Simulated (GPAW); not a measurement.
# Sc K ELNES/XANES of Sc3SnC (Pm-3m) from DFT, part 2 of 3

What does one-electron theory with a core hole give for the Sc K edge of Sc3SnC (Pm-3m)?

GPAW 26.7.0; X-ray absorption from dipole matrix elements to empty bands, plane-wave PAW LDA.

So far. Step 2 (The field without a hole): The mesh shows no gap, so the system is treated as a metal and the core electron is put at the Fermi level (neutral cell). Step 3 (Spectrum without a core hole, Sc atom 2): Main maxima below 30 eV (height): 1.1 eV (0.61), 4.5 eV (0.45), 7.2 eV (1.30), 10.6 eV (1.52), 14.2 eV (1.40), 21.3 eV (1.35) and 28.9 eV (2.03). A K edge sees empty p states, which here mix into the lowest empty bands, so that weight starts at the zero.

**5. Spectrum with XCH, Sc atom 2**

The holes are 6.4 Å apart. In GPAW the data set carries the hole's charge, so charge=0 means a charged cell and charge=-1 a neutral one. The excited electron is kept in the cell, where it fills the lowest empty states and screens the hole. After the field has converged, empty bands are computed with the density fixed and the dipole matrix elements are summed.

Contents of xas.py:

```python
import numpy as np
from ase import Atoms
from ase.parallel import parprint, paropen
from gpaw import GPAW, PW, FermiDirac, Mixer, MixerDif, setup_paths
from gpaw.test import gen
setup_paths.insert(0, '.')
gen('Sc', name='fch1s', xcname='LDA', corehole=(1, 0, 1), write_xml=True)
from gpaw.mpi import world
world.barrier()

atoms = Atoms('Sn2Sc6C2',
    cell=[[4.53027743, 0, 4.53027743],
     [0, 4.53027743, 4.53027743],
     [-4.53027743, 0, 4.53027743]],
    scaled_positions=[[0, 0, 0],
     [0.5, 0, 0.5],
     [0.5, 0, 0],
     [0, 0, 0.5],
     [0, 0.5, 0.5],
     [0.5, 0.5, 0],
     [0, 0.5, 0],
     [0.5, 0.5, 0.5],
     [0.25, 0.5, 0.75],
     [0.75, 0.5, 0.25]],
    pbc=True)
atoms.calc = calc = GPAW(legacy_gpaw=True, mode=PW(430, force_complex_dtype=True), xc='LDA', setups={2: 'fch1s'},
    kpts={'size': (5, 5, 5), 'gamma': True}, occupations=FermiDirac(0.1),
    charge=-1, mixer=Mixer(0.1, 5, 50), maxiter=150,
    convergence={'density': 0.0001, 'eigenstates': 1e-6}, txt='scf.txt')
energy = atoms.get_potential_energy() + calc.get_reference_energy()
ef = calc.get_fermi_level()
out = dict(energy=energy, fermi=ef, forces=atoms.get_forces().tolist())
parprint(f'all-electron energy {energy:.4f} eV, Fermi level {ef:.4f} eV')
ev = np.array([[calc.get_eigenvalues(k, s) for k in range(len(calc.get_ibz_k_points()))] for s in range(calc.get_number_of_spins())])
out['homo'], out['lumo'], out['counts'] = ev[ev < ef].max(), ev[ev > ef].min(), sorted(set((ev < ef).sum((0, 2)).tolist()))
out['filled'] = (ev[:, 0] < ef).sum(1).tolist()

from ase.units import Ha
from gpaw.xas import dipole_matrix_elements
nb = int(calc.get_number_of_electrons() / 2) + 143
top, nb = nb, nb + 8 + nb // 12
nscf = calc.fixed_density(kpts={'size': (5, 5, 5), 'gamma': True}, nbands=nb,
    convergence={'bands': top, 'eigenstates': 5e-3}, maxiter=60, txt='nscf.txt')
cell = atoms.cell.array
ops = [cell.T @ U.T @ np.linalg.inv(cell.T) for U in nscf.wfs.kd.symmetry.op_scc]
E = np.arange(-6, 34, 0.1)
fwhm = np.interp(E, [4, 25], [0.9, 3.5])
Y, X, zero, highest = 0, 0, 1e9, 1e9
for spin in range(nscf.get_number_of_spins()):
    wfs = nscf.wfs
    mine = wfs.bd.get_slice()  # this rank's bands
    A = dipole_matrix_elements(wfs.setups[2])
    eps = np.zeros((wfs.kd.nibzkpts, nb))
    d = np.zeros((3, A.shape[1], wfs.kd.nibzkpts, nb), complex)
    for kpt in wfs.kpt_u:
        if kpt.s == spin and 2 in kpt.P_ani:
            eps[kpt.k, mine] = kpt.eps_n * Ha
            d[:, :, kpt.k, mine] = (kpt.weight * wfs.nspins / 2) ** 0.5 * np.inner(A, kpt.P_ani[2])
    world.sum(eps)
    world.sum(d)
    T = np.einsum('amkn,bmkn->abkn', d, d.conj()).real
    T = sum(np.einsum('ai,ijkn,bj->abkn', R, T, R) for R in ops) / len(ops)
    empty = eps > ef
    zero, highest = min(zero, eps[empty].min()), min(highest, eps[:, top - 1].min())
    lines = [(eps, T, empty)] if spin == 0 else lines + [(eps, T, empty)]
for eps, T, empty in lines:
    f = np.einsum('aakn->akn', T).reshape(3, -1)
    x = eps.ravel() - zero
    w = np.interp(x, E, fwhm) / 2.35482
    g = np.exp(-0.5 * ((E[:, None] - x) / w) ** 2) / (w * (2 * np.pi) ** 0.5)
    Y = Y + (f * empty.ravel()) @ g.T
    X = X + (f * ~empty.ravel()) @ g.T
out.update(E=E.round(2).tolist(), xas=Y.tolist(), xes=X.tolist(), zero=zero, valid=highest - zero, nk=len(eps), nb=nb)
for i in range(0, len(E), 10):
    parprint(f'{E[i]:7.2f}', *(f'{v:10.3e}' for v in Y[:, i]))
import json
with paropen('out.json', 'w') as f:
    json.dump(out, f)
```

Launch:

```console
> OMP_NUM_THREADS=1 mpirun -n 4 gpaw python xas.py
```

Numbers of over 12 decimals in the logs are rounded to 6 here.

The log of the run:

```text
Input parameters:
  charge: -1
  convergence: {density: 0.0001,
                eigenstates: 1e-06}
  kpts: {gamma: True,
         size: (5, 5, 5)}
  maxiter: 150
  mixer: {backend: pulay,
          beta: 0.1,
          method: separate,
          nmaxold: 5,
          weight: 50}
  mode: {ecut: 430.0,
         force_complex_dtype: True,
         name: pw}
  occupations: {fixmagmom: False,
                name: fermi-dirac,
                width: 0.1}
  setups: {2: fch1s}

Initialize ...

[... PAW data sets ...]

Reference energy: -457713.005162  # eV

Spin-paired calculation

[... convergence settings ...]
Symmetries present (total): 8
  [... symmetry matrices ...]

125 k-points: 5 x 5 x 5 Monkhorst-Pack grid
27 k-points in the irreducible part of the Brillouin zone
       k-points in crystal coordinates                weights
   0:     0.00000000    0.00000000    0.00000000          1/125
   1:     0.00000000    0.20000000    0.00000000          2/125
   2:     0.00000000    0.20000000    0.20000000          4/125
   3:     0.00000000    0.20000000    0.40000000          2/125
   4:     0.00000000    0.40000000   -0.40000000          4/125
   5:     0.00000000    0.40000000   -0.20000000          2/125
   6:     0.00000000    0.40000000    0.00000000          2/125
   7:     0.00000000    0.40000000    0.20000000          4/125
   8:     0.00000000    0.40000000    0.40000000          4/125
   9:     0.20000000   -0.40000000    0.00000000          2/125
          ...
  26:     0.40000000    0.40000000    0.40000000          4/125

Wave functions: Plane wave expansion
  Cutoff energy: 430.000 eV
  Number of coefficients (min, max): 3719, 3781
  Pulay-stress correction: 0.000000 eV/Ang^3 (de/decut=0.000000)
  Using FFTW library
  Wavefunction extrapolation:
    Improved wavefunction reuse through dual PAW basis

Occupation numbers: Fermi-Dirac:
  width: 0.1000  # eV

Eigensolver
   Davidson(niter=2)

Densities:
  Coarse grid: 32*32*32 grid
  Fine grid: 64*64*64 grid
  Total Charge: 0.000000

Density mixing:
  Method: separate
  Backend: pulay
  Linear mixing parameter: 0.1
  old densities: 5
  Width of damping distribution: 1.1
  Damping of long wavelength oscillations: 50

[... Hamiltonian set-up ...]
Number of atoms: 10
Number of atomic orbitals: 104
Number of bands in calculation: 66
Number of valence electrons: 103
Bands to converge: occupied

... initialized

Initializing position-dependent things.

Density initialized from atomic densities
Creating initial wave functions:
  66 bands from LCAO basis set

         C    Sc    C

         Sc         Sc

             Sn
              Sc

       Sc         Sc

             Sn

Atomic positions and initial magnetic moments

Positions:
   0 Sn     0.000000    0.000000    0.000000    ( 0.0000,  0.0000,  0.0000)
   1 Sn     0.000000    0.000000    4.530277    ( 0.0000,  0.0000,  0.0000)
   2 Sc     2.265139    0.000000    2.265139    ( 0.0000,  0.0000,  0.0000)
   3 Sc    -2.265139    0.000000    2.265139    ( 0.0000,  0.0000,  0.0000)
   4 Sc    -2.265139    2.265139    4.530277    ( 0.0000,  0.0000,  0.0000)
   5 Sc     2.265139    2.265139    4.530277    ( 0.0000,  0.0000,  0.0000)
   6 Sc     0.000000    2.265139    2.265139    ( 0.0000,  0.0000,  0.0000)
   7 Sc     0.000000    2.265139    6.795416    ( 0.0000,  0.0000,  0.0000)
   8 C     -2.265139    2.265139    6.795416    ( 0.0000,  0.0000,  0.0000)
   9 C      2.265139    2.265139    6.795416    ( 0.0000,  0.0000,  0.0000)

Unit cell:
           periodic     x           y           z      points  spacing
  1. axis:    yes    4.530277    0.000000    4.530277    32     0.1635
  2. axis:    yes    0.000000    4.530277    4.530277    32     0.1416
  3. axis:    yes   -4.530277    0.000000    4.530277    32     0.1635

  Lengths:   6.406780   6.406780   6.406780
  Angles:   60.000000  90.000000  60.000000

Effective grid spacing dv^(1/3) = 0.1784

iter:   1  -110.742469
iter:   2   -87.988003   +0.25  -0.89
iter:   3   -83.581918   -0.13  -1.27
iter:   4   -83.356890   +0.09  -1.37
iter:   5   -81.457388   -0.38  -1.36
iter:   6   -84.540508   -0.50  -1.61
iter:   7   -82.216767   -1.01  -1.51
iter:   8   -81.716483   -0.88  -1.64
iter:   9   -81.522044   -1.64  -1.71
iter:  10   -81.548777   -1.91  -1.96
iter:  11   -81.400016   -1.42  -1.93
iter:  12   -81.421870   -1.83  -2.30
iter:  13   -81.425010c  -2.20  -2.45
iter:  14   -81.411267c  -2.02  -2.50
iter:  15   -81.410600c  -2.67  -2.86
iter:  16   -81.410154c  -3.20  -3.05
iter:  17   -81.410452c  -3.03  -3.21
iter:  18   -81.410575c  -3.45  -3.28
iter:  19   -81.410355c  -3.76  -3.32
iter:  20   -81.410409c  -4.15  -3.71
iter:  21   -81.410404c  -4.31  -3.87
iter:  22   -81.410417c  -4.65  -3.96
iter:  23   -81.410423c  -4.78  -4.10c
iter:  24   -81.410434c  -4.98  -4.31c
iter:  25   -81.410430c  -5.09  -4.42c
iter:  26   -81.410435c  -5.23  -4.53c
iter:  27   -81.410433c  -5.32  -4.68c
iter:  28   -81.410432c  -5.48  -4.84c
iter:  29   -81.410432c  -5.58  -4.93c
iter:  30   -81.410435c  -5.69  -5.15c
iter:  31   -81.410435c  -5.79  -5.46c
iter:  32   -81.410435c  -5.88  -5.51c
iter:  33   -81.410435c  -5.98  -5.57c
iter:  34   -81.410435c  -6.07c -5.63c

Converged after 34 iterations.

Dipole moment: (0.000000, -0.000000, -0.000000) |e|*Ang

Energy contributions relative to reference atoms: (reference = -457713.005162)

Kinetic:        +14.629007
Potential:      -16.680138
External:        +0.000000
XC:             -80.414279
Entropy (-ST):   -0.188299
Local:           +1.149124
SIC:             +0.000000
--------------------------
Free energy:    -81.504585
Extrapolated:   -81.410435

Showing only first 2 kpts
 Kpt  Band  Eigenvalues  Occupancy
  0    49      6.68459    1.99802
  0    50      6.68459    1.99802
  0    51      6.77351    1.99519
  0    52      7.73460    0.05411

  1    49      6.28580    1.99996
  1    50      6.43492    1.99984
  1    51      6.89911    1.98322
[...]
Fermi level: 7.37636

No gap
No difference between direct/indirect transitions

Forces in eV/Ang:
  0 Sn    0.00000    0.00000    0.00000
  1 Sn    0.00000    0.00000   -0.00000
  2 Sc    0.00000    0.00000    0.00000
  3 Sc    0.00000    0.00000    0.00000
  4 Sc   -0.00000    0.00000    0.00000
  5 Sc    0.00000   -0.00000    0.00000
  6 Sc    0.00000    0.00000   -0.00000
  7 Sc    0.00000   -0.00000    0.00000
  8 C    -0.00000   -0.58986   -0.00000
  9 C    -0.00000    0.58986    0.00000
Scalar-relativistic atomic LDA calculation for Sc (Scandium, Z=21)
Core hole in 1s state (1s occupation: 1.0)
600 radial gridpoints.
|------------------------------------------------|
|------------------------------------------------|
[... the atom generator's iteration count ...]

Energy contributions:
-------------------------
Kinetic:     +599.923904
XC:           -31.351934
Potential:  -1165.237108
-------------------------
Total:       -596.665138

state      eigenvalue         ekin         rmax
-----------------------------------------------
1s^1.0 :  -170.075968   218.559873        0.047
2s^2.0 :   -19.622389    39.292564        0.276
2p^6.0 :   -16.820642    39.107669        0.221
3s^2.0 :    -2.695770     8.374742        0.880
3p^6.0 :    -1.901345     7.380150        0.895
3d^1.0 :    -0.610272     4.556744        0.924
4s^2.0 :    -0.439327     1.272882        2.638
4p^0.0 :    -0.291045     0.931272        3.098
-----------------------------------------------
(units: Bohr and Hartree)

Generating PAW setup
Kinetic energy of the core from tauc = 534.299129
Cutoffs:
rc(s)=2.320
rc(p)=2.420
rc(d)=2.260
rc(vbar)=2.260
rc(comp)=2.320
rc(nct)=2.420

Kinetic energy of the core states: 531.791014
Charge: 1.0
Core electrons: 9.0
Valence electrons: 11.0
Pseudo-core charge: 0.000001
Shape function alpha=1.858
Pseudo-electron charge 4.365555
state    eigenvalue         norm
--------------------------------
3s(2) :    -2.695770     0.374397
4s(2) :    -0.439327     0.979167
3p(6) :    -1.901345     0.210513
4p(0) :    -0.291045     0.976764
3d(1) :    -0.610272     0.395350
*d    :     0.389728
--------------------------------

Diagonalizing with gridspacing h=0.050

state   all-electron     PAW
-------------------------------
3s:      -2.695770    -2.696238
3p:      -1.901345    -1.902305
3d:      -0.610272    -0.610960
*f:                   -0.029235
-------------------------------
all-electron energy -457794.4156 eV, Fermi level 7.3764 eV
[...]
31.00  9.362e-07  7.727e-07  9.362e-07
  32.00  8.608e-07  7.559e-07  8.608e-07
  33.00  7.739e-07  7.947e-07  7.739e-07
```

Wall time 2.8 min (4 MPI ranks of Intel Xeon Platinum 8375C at 2.90GHz (Ice Lake), shared host); peak memory 0.51 GiB; 11 min of CPU time.

The Sc K spectrum, Sc atom 2, excited-electron core hole (neutral cell) (energy from the lowest empty level; intensity scaled to a mean of 1 over the first 20 eV):

```csv
E (eV),intensity
-2.0,0.00
-0.5,0.04
1.0,0.55
2.5,0.36
4.0,0.36
5.5,0.56
7.0,1.28
8.5,1.14
10.0,1.45
11.5,1.22
13.0,1.21
14.5,1.41
16.0,1.35
17.5,1.21
19.0,1.11
20.5,1.24
22.0,1.21
23.5,1.14
25.0,1.30
26.5,1.61
28.0,1.75
29.5,1.67
31.0,1.52
```

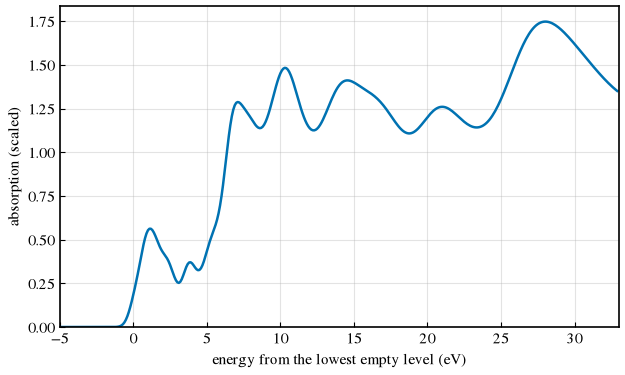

The Sc K edge, Sc atom 2, excited-electron core hole (neutral cell): main maxima at 10.3, 14.6 and 28.0 eV.

Main maxima below 30 eV (height): 1.1 eV (0.56), 3.9 eV (0.37), 7.1 eV (1.29), 10.3 eV (1.48), 14.6 eV (1.41), 21.0 eV (1.26) and 28.0 eV (1.75). 

The total-energy difference is 4493.54 eV. One term is added: -21.68 eV, since the hole is spin-paired here and a spin-polarised one costs that much less in the free atom (computed apart). The photon energy is then 4471.86 eV. The tabulated edge of the element is 4492 eV. The functional leaves an error in such absolute values: in the free atom LDA prices this hole 12.5 eV below PBE (computed apart), and PBE is itself good to a few eV.

**6. Spectrum with FCH, Sc atom 2**

The holes are 6.4 Å apart. In GPAW the data set carries the hole's charge, so charge=0 means a charged cell and charge=-1 a neutral one. The excited electron is left out and a uniform background balances the charge. After the field has converged, empty bands are computed with the density fixed and the dipole matrix elements are summed.

Changed against the first core-hole run: core hole to FCH.

Changes to xas.py since step 5:

```diff
@@ -27,3 +27,3 @@
     kpts={'size': (5, 5, 5), 'gamma': True}, occupations=FermiDirac(0.1),
-    charge=-1, mixer=Mixer(0.1, 5, 50), maxiter=150,
+    charge=0, mixer=Mixer(0.1, 5, 50), maxiter=150,
     convergence={'density': 0.0001, 'eigenstates': 1e-6}, txt='scf.txt')
```

The log of the run:

```text
Input parameters:
  convergence: {density: 0.0001,
                eigenstates: 1e-06}
  kpts: {gamma: True,
         size: (5, 5, 5)}
  maxiter: 150
  mixer: {backend: pulay,
          beta: 0.1,
          method: separate,
          nmaxold: 5,
          weight: 50}
  mode: {ecut: 430.0,
         force_complex_dtype: True,
         name: pw}
  occupations: {fixmagmom: False,
                name: fermi-dirac,
[...]
*d    :     0.389728
--------------------------------

Diagonalizing with gridspacing h=0.050

state   all-electron     PAW
-------------------------------
3s:      -2.695770    -2.696238
3p:      -1.901345    -1.902305
3d:      -0.610272    -0.610960
*f:                   -0.029235
-------------------------------
all-electron energy -457801.6796 eV, Fermi level 7.1356 eV
[...]
32.00  8.894e-07  7.528e-07  8.894e-07
  33.00  8.043e-07  7.744e-07  8.043e-07
[key lines of the parts left out:]
Converged after 31 iterations.
Dipole moment: (0.000000, -0.000000, -0.000000) |e|*Ang
Free energy:    -88.762034
Fermi level: 7.13563
```

Run time: 2.7 min. Hardware: 4 MPI ranks; peak memory 0.5 GiB.

```csv
E (eV),first run,this run
-2.0,0.00,0.00
-1.0,0.00,0.00
0.0,0.18,0.13
1.0,0.55,0.47
2.0,0.43,0.47
3.0,0.26,0.28
4.0,0.36,0.38
5.0,0.43,0.36
6.0,0.75,0.63
7.0,1.28,1.23
8.0,1.20,1.25
9.0,1.17,1.16
10.0,1.45,1.39
11.0,1.37,1.47
12.0,1.14,1.20
13.0,1.21,1.18
14.0,1.38,1.36
15.0,1.40,1.44
16.0,1.35,1.38
17.0,1.27,1.31
18.0,1.15,1.20
19.0,1.11,1.12
20.0,1.20,1.18
21.0,1.26,1.27
22.0,1.21,1.25
23.0,1.15,1.18
24.0,1.17,1.16
25.0,1.30,1.26
26.0,1.52,1.47
27.0,1.69,1.67
28.0,1.75,1.77
29.0,1.71,1.75
30.0,1.62,1.67
31.0,1.52,1.57
32.0,1.42,1.47
```

The scaled spectrum changes by 4 % r.m.s. The highest intensity below 24 eV goes from 10.3 eV (1.48) to 10.6 eV (1.50).

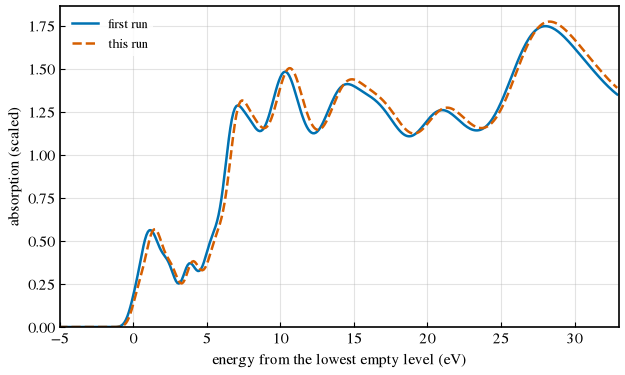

The effect of the change (core hole to FCH).

The photon energy of the zero moves by -0.11 eV.

**7. Reference energy of the cell**

The cell changes for the next run, so it gets a reference energy of its own.

Contents of scf.py:

```python
import numpy as np
from ase import Atoms
from ase.parallel import parprint, paropen
from gpaw import GPAW, PW, FermiDirac, Mixer, MixerDif, setup_paths
from gpaw.test import gen
setup_paths.insert(0, '.')
gen('Sc', name='nch1s', xcname='LDA', corehole=(1, 0, 0), write_xml=True)
from gpaw.mpi import world
world.barrier()

atoms = Atoms('SnSc3C',
    cell=[[4.53027743, 0, 0],
     [0, 4.53027743, 0],
     [0, 0, 4.53027743]],
    scaled_positions=[[0, 0, 0],
     [0.5, 0, 0.5],
     [0.5, 0.5, 0],
     [0, 0.5, 0.5],
     [0.5, 0.5, 0.5]],
    pbc=True)
atoms.calc = calc = GPAW(legacy_gpaw=True, mode=PW(430, force_complex_dtype=True), xc='LDA', setups={1: 'nch1s'},
    kpts={'size': (5, 5, 5), 'gamma': True}, occupations=FermiDirac(0.1),
    charge=0, mixer=Mixer(0.1, 5, 50), maxiter=150,
    convergence={'density': 0.0001, 'eigenstates': 1e-6}, txt='scf.txt')
energy = atoms.get_potential_energy() + calc.get_reference_energy()
ef = calc.get_fermi_level()
out = dict(energy=energy, fermi=ef, forces=atoms.get_forces().tolist())
parprint(f'all-electron energy {energy:.4f} eV, Fermi level {ef:.4f} eV')
ev = np.array([[calc.get_eigenvalues(k, s) for k in range(len(calc.get_ibz_k_points()))] for s in range(calc.get_number_of_spins())])
out['homo'], out['lumo'], out['counts'] = ev[ev < ef].max(), ev[ev > ef].min(), sorted(set((ev < ef).sum((0, 2)).tolist()))
out['filled'] = (ev[:, 0] < ef).sum(1).tolist()
import json
with paropen('out.json', 'w') as f:
    json.dump(out, f)
```

Launch:

```console
> OMP_NUM_THREADS=1 mpirun -n 4 gpaw python scf.py
```

The log of the run:

```text
Input parameters:
  convergence: {density: 0.0001,
                eigenstates: 1e-06}
  kpts: {gamma: True,
         size: (5, 5, 5)}
  maxiter: 150
  mixer: {backend: pulay,
          beta: 0.1,
          method: separate,
          nmaxold: 5,
          weight: 50}
  mode: {ecut: 430.0,
         force_complex_dtype: True,
         name: pw}
  occupations: {fixmagmom: False,
                name: fermi-dirac,
[...]
4s(2) :    -0.157729     0.974367
3p(6) :    -1.233599     0.308068
4p(0) :    -0.055869     0.980668
3d(1) :    -0.125875     0.602148
*d    :     0.874125
--------------------------------

Diagonalizing with gridspacing h=0.050

state   all-electron     PAW
-------------------------------
3s:      -2.010394    -2.010857
3p:      -1.233599    -1.234662
3d:      -0.125875    -0.126424
*f:                    0.063053
-------------------------------
all-electron energy -231143.9718 eV, Fermi level 7.4885 eV
[key lines of the parts left out:]
Converged after 32 iterations.
Dipole moment: (-0.000000, -0.000000, -0.000000) |e|*Ang
Free energy:    -34.737898
Fermi level: 7.48849
```

Elapsed: 16 s, on 4 MPI ranks; peak memory 0.22 GiB.

Reference energy: -231143.972 eV with the cores included.

[end of part 2 of 3]

[Banner, clock and machine lines of the logs are left out without a mark of their own.]

[Logs are printed without paths, hosts, clocks, repeated set-up lines and the standing remarks that a program may print on its own settings, such as how far it seeks lower states.]

[Hosts, paths, dates, database ids (printed as entryN), source tags and the programs' standing remarks are cut or masked in the printed files.]

[Lists of maxima count a maximum above −3 eV only where it reaches 4 % of the highest in the window and stands out from its surroundings by 2 % of it (1.5 % where it reaches 55 %); shoulders and weaker maxima are passed over, and of the rest the first, up to two pre-edge ones and the few strongest are named.]
